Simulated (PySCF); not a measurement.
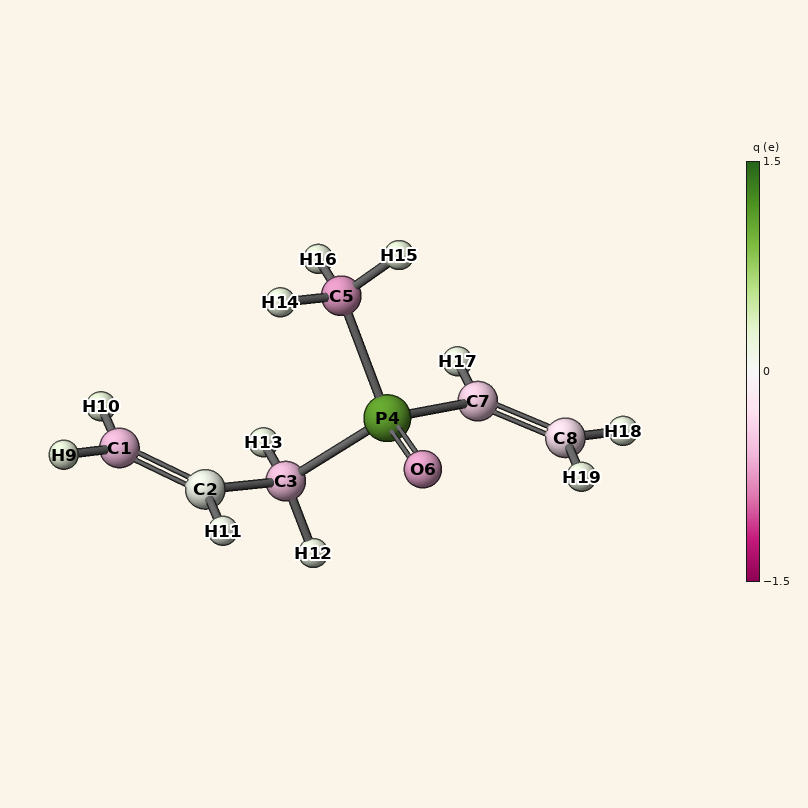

Atoms are coloured by their ESP-fitted charges. The computed structure is the end point of a GFN2-xTB optimisation. No frequency run is at hand to confirm it as a minimum. Level of theory: PBE0/pcSseg-1, gas phase (PySCF 2.14.0).

Give the ESP-fitted charges atom by atom.

| atom | value (e) |
| --- | --- |
| C1 | −0.55 |
| C2 | 0.10 |
| C3 | −0.52 |
| P4 | 1.05 |
| C5 | −0.71 |
| O6 | −0.66 |
| C7 | −0.39 |
| C8 | −0.27 |
| H9 | 0.19 |
| H10 | 0.21 |
| H11 | 0.11 |
| H12 | 0.17 |
| H13 | 0.17 |
| H14 | 0.20 |
| H15 | 0.20 |
| H16 | 0.18 |
| H17 | 0.17 |
| H18 | 0.17 |
| H19 | 0.17 |

The geometry is semi-empirical. Around P such bond lengths and angles can be off by a tenth of an ångström or more and by several degrees, and values that hang on the shape move with them.

The PBE0/pcSseg-1 NMR shielding run behind this (19 atoms in its input) took 50 s of wall time on one thread of Arm Neoverse N1, with a peak memory of 0.88 GiB. The host was shared with other jobs, which can slow a run.
